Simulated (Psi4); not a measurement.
# N$_{2}$: geometry relaxation (part 2 of 2)

The same run, continued: N$_{2}$; CAM-B3LYP/6-311+G**, RKS (Psi4 1.11). The geometry comes from this level: PBE0-D4/def2-TZVP. The settings are looser than a standard set-up, so the numbers are not reference values.

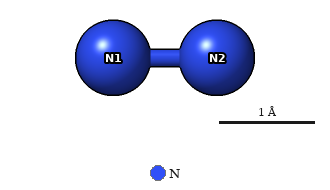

Fig. 1: The geometry at step 1 of the log (ball-and-stick view, seen at a tilt; atoms are numbered from 1 in the order of the input).

**The program's output, continued**
```
   @RKS iter   0:  -109.51441518643115   -1.09514e+02   7.63900e-05
   @RKS iter   1:  -109.51511750964580   -7.02323e-04   1.03884e-05 DIIS
   @RKS iter   2:  -109.51511758476651   -7.51207e-08   5.50318e-06 DIIS
   @RKS iter   3:  -109.51511760648394   -2.17174e-08   3.73961e-07 DIIS
   @RKS iter   4:  -109.51511760656655   -8.26077e-11   8.05130e-08 DIIS
   @RKS iter   5:  -109.51511760657255   -5.99698e-12   6.22722e-09 DIIS
  Energy and wave function converged.

  ==> Post-Iterations <==

   Electrons on quadrature grid:
      Ntotal   =   14.0004637625 ; deviation = 4.638e-04

    Final Occupation by Irrep:
              A
    DOCC [     7 ]
    NA   [     7 ]
    NB   [     7 ]

  @RKS Final Energy:  -109.51511760657255

   => Energetics <=

    Nuclear Repulsion Energy =             23.7836331079111361
    One-Electron Energy =                -194.7805434006503447
    Two-Electron Energy =                  71.5461091345162998
    DFT Exchange-Correlation Energy =     -10.0643164483496346
    Empirical Dispersion Energy =           0.0000000000000000
    VV10 Nonlocal Energy =                  0.0000000000000000
    Total Energy =                       -109.5151176065725451

Computation Completed

Properties will be evaluated at   0.000000,   0.000000,   0.000000 [a0]

Properties computed using the SCF density matrix

 Multipole Moments:

 ------------------------------------------------------------------------------------
     Multipole            Electronic (a.u.)      Nuclear  (a.u.)        Total (a.u.)
 ------------------------------------------------------------------------------------

 L = 1.  Multiply by 2.5417464519 to convert [e a0] to [Debye]
 Dipole X            :         -0.0000000            0.0000000           -0.0000000
 Dipole Y            :         -0.0000000            0.0000000           -0.0000000
 Dipole Z            :         -0.0000000            0.0000000           -0.0000000
 Magnitude           :                                                    0.0000000

 ------------------------------------------------------------------------------------

	total time  =          1 seconds =       0.02 minutes

         ------------------------------------------------------------
                                   SCF GRAD
         ------------------------------------------------------------

  ==> Geometry <==

    Molecular point group: c1
    Full point group: D_inf_h

    Geometry (in Angstrom), charge = 0, multiplicity = 1:

       Center              X                  Y                   Z               Mass
    ------------   -----------------  -----------------  -----------------  -----------------
         N            0.545116114203     0.000000000000     0.000000000000    14.003074004430
         N           -0.545116114203    -0.000000000000     0.000000000000    14.003074004430

  Nuclear repulsion =   23.783633107911136

   => Molecular Quadrature <=

    Radial Scheme          =       TREUTLER
    Pruning Scheme         =           NONE
    Nuclear Scheme         =       TREUTLER

    Blocking Scheme        =         OCTREE
    BS radius alpha        =              1
    Pruning alpha          =              1
    Radial Points          =             25
    Spherical Points       =             50
    Total Points           =           2480
    Total Blocks           =             28
    Max Points             =            188
    Max Functions          =             44
    Weights Tolerance      =       1.00E-15

  -Total Gradient:
     Atom            X                  Y                   Z
    ------   -----------------  -----------------  -----------------
       1       -0.000283393692     0.000000000000     0.000000000000
       2        0.000283393692    -0.000000000000    -0.000000000000

	total time  =          0 seconds =       0.00 minutes

    			-----------------------------------------

    			 OPTKING 3.0: for geometry optimizations

    			        with contributions from

    			-----------------------------------------

	                            ===> Fragment 1 <==

	 Z (Atomic Numbers)          Masses                          Geom
	       7.000000            14.003074          1.03012016  0.00000000  0.00000000
	       7.000000            14.003074         -1.03012016 -0.00000000  0.00000000

	 - Coordinate -           - BOHR/RAD -       - ANG/DEG -
	 R(1,2)           =         2.060240           1.090232

	        --- Internal Coordinate Step in ANG or DEG, aJ/ANG or AJ/DEG ---
	-------------------------------------------------------------------------------
	           Coordinate      Previous         Force          Change          New
	           ----------      --------        ------          ------        ------
	               R(1,2)       1.09023        0.00233        0.00009       1.09032
	-------------------------------------------------------------------------------

	                                 ==> Convergence Check <==

	Measures of convergence in internal coordinates in au.

	Criteria marked as inactive (o), active & met (*), and active & unmet ( ).

	----------------------------------------------------------------------------------------------
	   Step    Total Energy     Delta E     Max Force     RMS Force      Max Disp      RMS Disp
	----------------------------------------------------------------------------------------------
	  Convergence Criteria              o    1.50e-05 *    1.00e-05 *    6.00e-05 *    4.00e-05 *
	----------------------------------------------------------------------------------------------
	     2    -109.51511761   -2.15e-06 o    2.83e-04      2.83e-04      1.71e-04      1.71e-04    ~
	----------------------------------------------------------------------------------------------

Next Geometry in Ang
	Fragment 1 (Ang)

	    N   0.5451614419   0.0000000000   0.0000000000
	    N  -0.5451614419  -0.0000000000   0.0000000000

    Structure for next step:
    Molecular point group: c1
    Full point group: D_inf_h

    Geometry (in Angstrom), charge = 0, multiplicity = 1:

    N            0.545161441899     0.000000000000     0.000000000000
    N           -0.545161441899    -0.000000000000     0.000000000000

gradient() will perform analytic gradient computation.

  ==> Geometry <==

    Molecular point group: c1
    Full point group: D_inf_h

    Geometry (in Angstrom), charge = 0, multiplicity = 1:

       Center              X                  Y                   Z               Mass
    ------------   -----------------  -----------------  -----------------  -----------------
         N            0.545161441899     0.000000000000     0.000000000000    14.003074004430
         N           -0.545161441899    -0.000000000000     0.000000000000    14.003074004430

  Running in c1 symmetry.

  Rotational constants: A = ************  B =      2.02532  C =      2.02532 [cm^-1]
  Rotational constants: A = ************  B =  60717.45458  C =  60717.45458 [MHz]
  Nuclear repulsion =   23.781655606940664

  Charge       = 0
  Multiplicity = 1
  Electrons    = 14
  Nalpha       = 7
  Nbeta        = 7

  ==> DiskJK: Disk-Based J/K Matrices <==

    J tasked:                  Yes
    K tasked:                  Yes
    wK tasked:                 Yes
    Omega:               3.300E-01
    Memory [MiB]:             1141
    Schwarz Cutoff:          1E-12

  Cached 100.0% of DFT collocation blocks in 0.003 [GiB].

  Minimum eigenvalue in the overlap matrix is 2.0413998456E-04.
  Reciprocal condition number of the overlap matrix is 4.4011849785E-05.
    Using symmetric orthogonalization.

  ==> Iterations <==

                        Total Energy        Delta E     RMS |[F,P]|

   @RKS iter   0:  -109.51502295077613   -1.09515e+02   1.02684e-05
   @RKS iter   1:  -109.51511769059107   -9.47398e-05   1.39863e-06 DIIS
   @RKS iter   2:  -109.51511769195282   -1.36176e-09   7.41164e-07 DIIS
   @RKS iter   3:  -109.51511769234658   -3.93754e-10   5.02926e-08 DIIS
   @RKS iter   4:  -109.51511769234821   -1.63425e-12   1.08322e-08 DIIS
   @RKS iter   5:  -109.51511769234824   -2.84217e-14   8.38501e-10 DIIS
  Energy and wave function converged.

  ==> Post-Iterations <==

   Electrons on quadrature grid:
      Ntotal   =   14.0004638646 ; deviation = 4.639e-04

    Orbital Energies [Eh]
    ---------------------

    Doubly Occupied:

       1A    -14.497764     2A    -14.495921     3A     -1.223759
       4A     -0.630368     5A     -0.545819     6A     -0.545819
       7A     -0.511874

    Virtual:

       8A      0.022010     9A      0.022010    10A      0.097090
      11A      0.107216    12A      0.119723    13A      0.119723
      14A      0.172015    15A      0.202895    16A      0.202895
      17A      0.287437    18A      0.569020    19A      0.721628
      20A      0.761857    21A      0.761857    22A      0.870829
      23A      0.870829    24A      0.960575    25A      0.980031
      26A      1.284735    27A      1.728766    28A      1.736411
      29A      1.774331    30A      1.774331    31A      2.232226
      32A      2.240057    33A      2.571238    34A      2.937144
      35A      2.937144    36A      3.226565    37A      3.729733
      38A      3.729733    39A      4.014952    40A      4.014952
      41A      4.271594    42A      4.563550    43A     35.083915
      44A     36.381942

    Final Occupation by Irrep:
              A
    DOCC [     7 ]
    NA   [     7 ]
    NB   [     7 ]

  @RKS Final Energy:  -109.51511769234824

   => Energetics <=

    Nuclear Repulsion Energy =             23.7816556069406637
    One-Electron Energy =                -194.7767339445401831
    Two-Electron Energy =                  71.5441848828785538
    DFT Exchange-Correlation Energy =     -10.0642242376272666
    Empirical Dispersion Energy =           0.0000000000000000
    VV10 Nonlocal Energy =                  0.0000000000000000
    Total Energy =                       -109.5151176923482410

Computation Completed

Properties will be evaluated at   0.000000,   0.000000,   0.000000 [a0]

Properties computed using the SCF density matrix

 Multipole Moments:

 ------------------------------------------------------------------------------------
     Multipole            Electronic (a.u.)      Nuclear  (a.u.)        Total (a.u.)
 ------------------------------------------------------------------------------------

 L = 1.  Multiply by 2.5417464519 to convert [e a0] to [Debye]
 Dipole X            :         -0.0000000            0.0000000           -0.0000000
 Dipole Y            :         -0.0000000            0.0000000           -0.0000000
 Dipole Z            :         -0.0000000            0.0000000           -0.0000000
 Magnitude           :                                                    0.0000000

 ------------------------------------------------------------------------------------

	total time  =          0 seconds =       0.00 minutes

         ------------------------------------------------------------
                                   SCF GRAD
         ------------------------------------------------------------

  ==> Geometry <==

    Molecular point group: c1
    Full point group: D_inf_h

    Geometry (in Angstrom), charge = 0, multiplicity = 1:

       Center              X                  Y                   Z               Mass
    ------------   -----------------  -----------------  -----------------  -----------------
         N            0.545161441899     0.000000000000     0.000000000000    14.003074004430
         N           -0.545161441899    -0.000000000000     0.000000000000    14.003074004430

  Nuclear repulsion =   23.781655606940664

   => Molecular Quadrature <=

    Radial Scheme          =       TREUTLER
    Pruning Scheme         =           NONE
    Nuclear Scheme         =       TREUTLER

    Blocking Scheme        =         OCTREE
    BS radius alpha        =              1
    Pruning alpha          =              1
    Radial Points          =             25
    Spherical Points       =             50
    Total Points           =           2480
    Total Blocks           =             28
    Max Points             =            188
    Max Functions          =             44
    Weights Tolerance      =       1.00E-15

  -Total Gradient:
     Atom            X                  Y                   Z
    ------   -----------------  -----------------  -----------------
       1       -0.000000738128    -0.000000000000     0.000000000000
       2        0.000000738128     0.000000000000    -0.000000000000

	total time  =          0 seconds =       0.00 minutes

    			-----------------------------------------

    			 OPTKING 3.0: for geometry optimizations

    			        with contributions from

    			-----------------------------------------

	                            ===> Fragment 1 <==

	 Z (Atomic Numbers)          Masses                          Geom
	       7.000000            14.003074          1.03020582  0.00000000  0.00000000
	       7.000000            14.003074         -1.03020582 -0.00000000  0.00000000

	 - Coordinate -           - BOHR/RAD -       - ANG/DEG -
	 R(1,2)           =         2.060412           1.090323

	        --- Internal Coordinate Step in ANG or DEG, aJ/ANG or AJ/DEG ---
	-------------------------------------------------------------------------------
	           Coordinate      Previous         Force          Change          New
	           ----------      --------        ------          ------        ------
	               R(1,2)       1.09032        0.00001        0.00000       1.09032
	-------------------------------------------------------------------------------

	                                 ==> Convergence Check <==

	Measures of convergence in internal coordinates in au.

	Criteria marked as inactive (o), active & met (*), and active & unmet ( ).

	----------------------------------------------------------------------------------------------
	   Step    Total Energy     Delta E     Max Force     RMS Force      Max Disp      RMS Disp
	----------------------------------------------------------------------------------------------
	  Convergence Criteria              o    1.50e-05 *    1.00e-05 *    6.00e-05 *    4.00e-05 *
	----------------------------------------------------------------------------------------------
	     3    -109.51511769   -8.58e-08 o    7.38e-07 *    7.38e-07 *    4.46e-07 *    4.46e-07 *  ~
	----------------------------------------------------------------------------------------------

Next Geometry in Ang
	Fragment 1 (Ang)

	    N   0.5451615600   0.0000000000   0.0000000000
	    N  -0.5451615600  -0.0000000000   0.0000000000

    Final optimized geometry and variables:
    Molecular point group: c1
    Full point group: D_inf_h

    Geometry (in Angstrom), charge = 0, multiplicity = 1:

    N            0.545161441899     0.000000000000     0.000000000000
    N           -0.545161441899    -0.000000000000     0.000000000000

[set-up sections that repeat, and orbital energies of the middle runs, are left out above]
```

**Standard output**
```
Optimizer: Optimization complete!
total energy -109.51511769 hartree = -2980.05814 eV
2
0 1 N2
N                     0.545161441899     0.000000000000     0.000000000000
N                    -0.545161441899     0.000000000000     0.000000000000
```

**Trajectory as extended XYZ (Å, eV, eV/Å), 3 frames, from step=0 to step=2**
```
2
Properties=species:S:1:pos:R:3:forces:R:3 step=0 energy=-2980.05811
N     0.4655   -0.1503    0.2398    0.1050  -0.0339   0.0541
N    -0.4655    0.1503   -0.2398   -0.1050   0.0339  -0.0541
2
Properties=species:S:1:pos:R:3:forces:R:3 step=1 energy=-2980.05816
N     0.4658   -0.1504    0.2399    0.0124  -0.0040   0.0064
N    -0.4658    0.1504   -0.2399   -0.0124   0.0040  -0.0064
2
Properties=species:S:1:pos:R:3:forces:R:3 step=2 energy=-2980.05817
N     0.4658   -0.1504    0.2400    0.0000   0.0000   0.0000
N    -0.4658    0.1504   -0.2400    0.0000   0.0000   0.0000
```

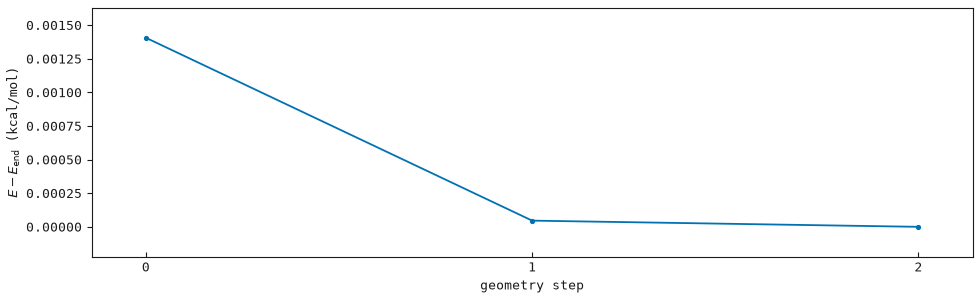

Fig. 2: Progress of the relaxation, step by step (steps are counted from 0). Over 2 geometry steps the energy falls by next to nothing (0.0 kcal/mol). The largest force component goes from 0.11 to under 0.0001 eV/Å. No atom moves by more than 0.005 Å after the best rigid fit.

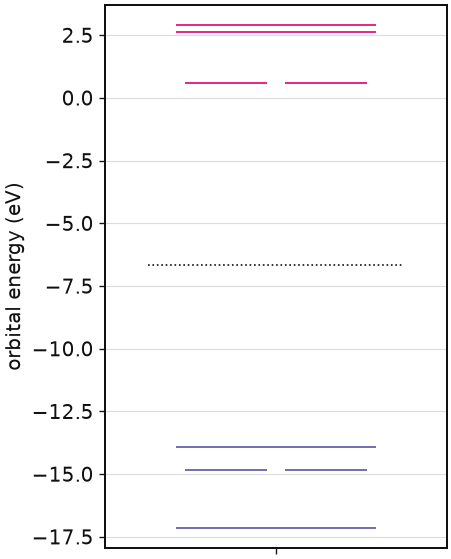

Fig. 3: Orbital energies near the frontier; the dotted line parts filled from empty levels, and levels within 0.02 eV of each other stand side by side. Highest filled −13.93 eV, lowest empty 0.60 eV, 14.53 eV apart.

The run was set up as follows.

**Input file (job.py)**
```python
import psi4

psi4.set_memory(1600000000)
psi4.set_num_threads(1)
psi4.set_output_file('psi4.out', False)

geom = psi4.geometry("""
0 1
N      0.465500    -0.150300     0.239800
N     -0.465500     0.150300    -0.239800
symmetry c1
""")

psi4.set_options({
    'puream': True,
    'scf_type': 'pk',
    'dft_radial_points': 25,
    'dft_spherical_points': 50,
    'g_convergence': 'gau_tight',
    'geom_maxiter': 50,
})

e_tot, wfn = psi4.optimize('cam-b3lyp/6-311+G**', molecule=geom, return_wfn=True)
print(f'total energy {e_tot:.8f} hartree = {e_tot * 27.211386:.5f} eV')
print(geom.to_string(dtype='xyz', units='Angstrom'))
```

Run as:
```bash
python job.py
```

**Summary**

```tsv
quantity	value
outcome	converged
total energy	−109.515118 hartree
basis functions	44
HOMO	−13.93 eV
LUMO	0.60 eV
dipole moment	0.00 D
hardware	1 thread of AMD EPYC (Zen 5), 16 GiB of memory available, shared host
wall time	2.8 s
peak memory	0.24 GiB
```

**Notes**

Settings noted for this run: grid set to [25, 50] (from [15, 26]). These settings are looser than, or depart from, a standard set-up, so the numbers are not reference values for this system.
